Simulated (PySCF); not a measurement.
## Run report: BH3O3, excited-state calculation

System: BH3O3.
Method: CIS/pc-0, RHF (PySCF 2.14.0).

The geometry comes from this level: PBE0-D4/def2-TZVP.

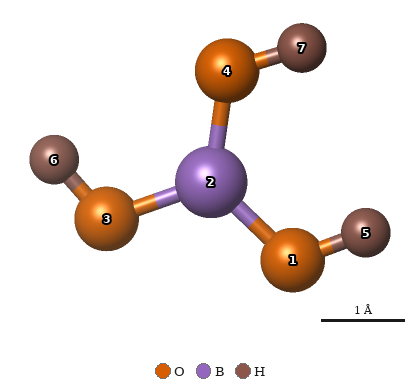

Fig. 1: The structure as given in the input (ball-and-stick view, seen on its broad side; atoms are numbered from 1 in the order of the input).

Summary:

- outcome: converged
- total energy: −250.411356 hartree
- basis functions: 42
- HOMO of the SCF reference: −13.55 eV
- LUMO of the SCF reference: 4.97 eV
- lowest excitation: 10.49 eV
- hardware: 1 thread of Arm Neoverse V1, 24 GiB of memory available, shared host
- wall time: 1.4 s
- peak memory: 0.12 GiB

Input file (run.py):
```python
from pyscf import gto, tdscf

mol = gto.Mole()
mol.atom = 'geometry.xyz'
mol.basis = 'pc-0'
mol.max_memory = 1860
mol.verbose = 4
mol.spin = 0
mol.build()

calc0 = mol.RHF()
calc0.conv_tol = 1e-10
calc0.kernel()
if not calc0.converged:
    calc0 = calc0.newton().run(calc0.mo_coeff, calc0.mo_occ)

e_tot = calc0.e_tot
print('E = %.10f Eh' % e_tot)

td = calc0.TDA()
td.nstates = 3
td.kernel()
td.analyze()
roots = td.e * 27.211386
osc = td.oscillator_strength()
print('state   eV      nm      f')
for i, (w, f) in enumerate(zip(roots, osc), 1):
    print('%3d %9.4f %8.1f %9.5f' % (i, w, 1239.842 / w, f))
```

File geometry.xyz:
```
7

O     -1.109700     0.802600     0.321900
B     -0.012200    -0.006800     0.228700
O      0.501200    -0.469300     1.400100
O      0.600700    -0.381300    -0.945400
H     -1.457400     1.118600    -0.511500
H      1.266800    -1.028200     1.254500
H      0.210500    -0.035700    -1.748300
```

Command:
```bash
OMP_NUM_THREADS=1 python run.py
```

The program's output:
```
PySCF version 2.14.0

[INPUT] num. atoms = 7
[INPUT] num. electrons = 32
[INPUT] charge = 0
[INPUT] spin (= nelec alpha-beta = 2S) = 0
[INPUT] symmetry False subgroup None
[INPUT] Mole.unit = angstrom
[INPUT] Symbol           X                Y                Z      unit          X                Y                Z       unit  Magmom
[INPUT]  1 O     -1.109700000000   0.802600000000   0.321900000000 AA   -2.097029080430   1.516694187576   0.608302839497 Bohr   0.0
[INPUT]  2 B     -0.012200000000  -0.006800000000   0.228700000000 AA   -0.023054658720  -0.012850137647   0.432180364688 Bohr   0.0
[INPUT]  3 O      0.501200000000  -0.469300000000   1.400100000000 AA    0.947130733632  -0.886848470258   2.645805547004 Bohr   0.0
[INPUT]  4 O      0.600700000000  -0.381300000000  -0.945400000000 AA    1.135158483026  -0.720552571297  -1.786547078164 Bohr   0.0
[INPUT]  5 H     -1.457400000000   1.118600000000  -0.511500000000 AA   -2.754086853941   2.113847642938  -0.966594912715 Bohr   0.0
[INPUT]  6 H      1.266800000000  -1.028200000000   1.254500000000 AA    2.393905054599  -1.943016401278   2.370661423267 Bohr   0.0
[INPUT]  7 H      0.210500000000  -0.035700000000  -1.748300000000 AA    0.397787349221  -0.067463222647  -3.303808183577 Bohr   0.0

nuclear repulsion = 116.229634529372
number of shells = 11
number of NR pGTOs = 65
number of NR cGTOs = 42
basis = pc-0
ecp = {}

******** <class 'pyscf.scf.hf.RHF'> ********
method = RHF
initial guess = minao
damping factor = 0
level_shift factor = 0
DIIS = <class 'pyscf.scf.diis.CDIIS'>
diis_start_cycle = 1
diis_space = 8
diis_damp = 0
SCF conv_tol = 1e-10
SCF conv_tol_grad = None
SCF max_cycles = 50
direct_scf = True
direct_scf_tol = 1e-13
Set gradient conv threshold to 1e-05
Initial guess from minao.
init E= -250.727226031436
  HOMO = -0.504713481293884  LUMO = 0.0864137179499309  gap/eV = 16.08539
cycle= 1 E= -250.31442789919  delta_E= 0.413  |g|= 0.657  |ddm|= 2.81
  HOMO = -0.435433191912534  LUMO = 0.176467181378889  gap/eV = 16.65066
cycle= 2 E= -250.396497758965  delta_E= -0.0821  |g|= 0.297  |ddm|= 0.568
  HOMO = -0.50269823215416  LUMO = 0.175019653350038  gap/eV = 18.44164
cycle= 3 E= -250.410909505222  delta_E= -0.0144  |g|= 0.0369  |ddm|= 0.184
  HOMO = -0.496948077530355  LUMO = 0.182553744926235  gap/eV = 18.49019
cycle= 4 E= -250.411345747091  delta_E= -0.000436  |g|= 0.00509  |ddm|= 0.0396
  HOMO = -0.498060061476266  LUMO = 0.182653001327729  gap/eV = 18.52315
cycle= 5 E= -250.411354840323  delta_E= -9.09e-06  |g|= 0.00228  |ddm|= 0.00655
  HOMO = -0.497821849036253  LUMO = 0.182531441291736  gap/eV = 18.51336
cycle= 6 E= -250.41135618192  delta_E= -1.34e-06  |g|= 0.000507  |ddm|= 0.00204
  HOMO = -0.497892170745054  LUMO = 0.182530637183103  gap/eV = 18.51525
cycle= 7 E= -250.411356308573  delta_E= -1.27e-07  |g|= 7.65e-05  |ddm|= 0.000862
  HOMO = -0.497907247365816  LUMO = 0.182534020395771  gap/eV = 18.51575
cycle= 8 E= -250.411356312367  delta_E= -3.79e-09  |g|= 1.87e-05  |ddm|= 0.000166
  HOMO = -0.497902660408897  LUMO = 0.182533464407417  gap/eV = 18.51561
cycle= 9 E= -250.411356312541  delta_E= -1.74e-10  |g|= 7.71e-06  |ddm|= 3.26e-05
  HOMO = -0.497902070613097  LUMO = 0.1825334367689  gap/eV = 18.51559
cycle= 10 E= -250.411356312564  delta_E= -2.33e-11  |g|= 1.8e-06  |ddm|= 1.17e-05
  HOMO = -0.497901967505975  LUMO = 0.182533352096758  gap/eV = 18.51559
```

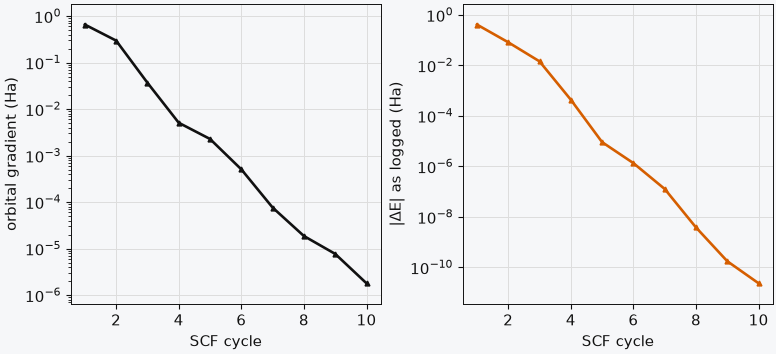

Fig. 2: Convergence of the self-consistent field: orbital gradient and size of the energy change against the SCF cycle. The residual falls at every step.

```
Extra cycle  E= -250.411356312566  delta_E= -2.33e-12  |g|= 8.7e-07  |ddm|= 2.53e-06
converged SCF energy = -250.411356312566
E = -250.4113563126 Eh

******** <class 'pyscf.tdscf.rhf.TDA'> for <class 'pyscf.scf.hf.RHF'> ********
nstates = 3 singlet
deg_eia_thresh = 1.000e-03
wfnsym = None
conv_tol = 1e-05
eigh lindep = 1e-12
eigh level_shift = 0
eigh max_cycle = 100

Excitation energies (eV)
[10.49177087 10.95056025 11.2197525 ]

** Singlet excitation energies and oscillator strengths **
      12 -> 20       -0.20235
      15 -> 17        0.60384
      16 -> 17        0.17727
      16 -> 20        0.20864
      12 -> 17       -0.23164
      12 -> 19        0.13852
      15 -> 17       -0.16602
      15 -> 19       -0.10152
      15 -> 20        0.28744
      16 -> 17        0.44323
      16 -> 19        0.30135
      11 -> 20        0.21060
      13 -> 17       -0.13159
      14 -> 17        0.63036

** Transition electric dipole moments (AU) **
state          X           Y           Z        Dip. S.      Osc.
  1        -0.0239     -0.0322     -0.0022      0.0016      0.0004
  2        -0.0659     -0.0886     -0.0061      0.0122      0.0033
  3        -0.1045      0.0659      0.1706      0.0444      0.0122

** Transition velocity dipole moments (imaginary part, AU) **
state          X           Y           Z        Dip. S.      Osc.
  1        -0.0150     -0.0202     -0.0014      0.0006      0.0011
  2        -0.0538     -0.0723     -0.0050      0.0081      0.0135
  3        -0.0918      0.0611      0.1029      0.0227      0.0368

** Transition magnetic dipole moments (imaginary part, AU) **
state          X           Y           Z
  1        -0.1575      0.1560     -0.5623
  2         0.5933     -0.4094     -0.4595
  3        -0.7877     -1.0596     -0.0731
state   eV      nm      f
  1   10.4918    118.2   0.00041
  2   10.9506    113.2   0.00328
  3   11.2198    110.5   0.01220
```

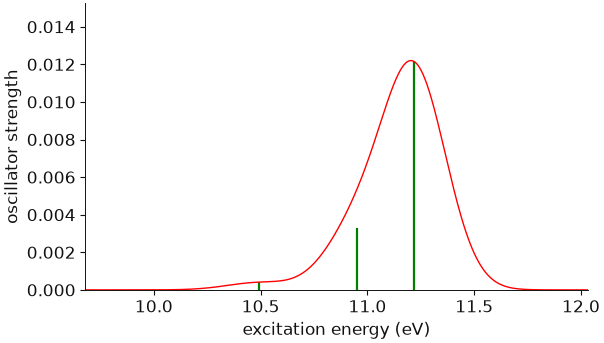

Fig. 3: Computed excitations as sticks (degenerate states added up, dark ones marked on the axis), with a Gaussian envelope of 0.35 eV full width at half maximum, scaled to the tallest. Of the 3 states the lowest lies at 10.49 eV (f = 0.000); the strongest line is at 11.22 eV, or 111 nm (f = 0.012).

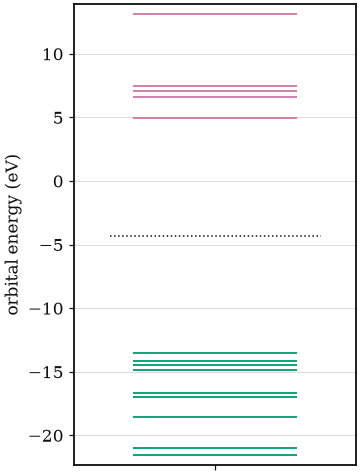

Fig. 4: Orbital energies near the frontier (SCF reference); the dotted line parts filled from empty levels, and levels within 0.02 eV of each other stand side by side. Highest filled −13.55 eV, lowest empty 4.97 eV, 18.52 eV apart.
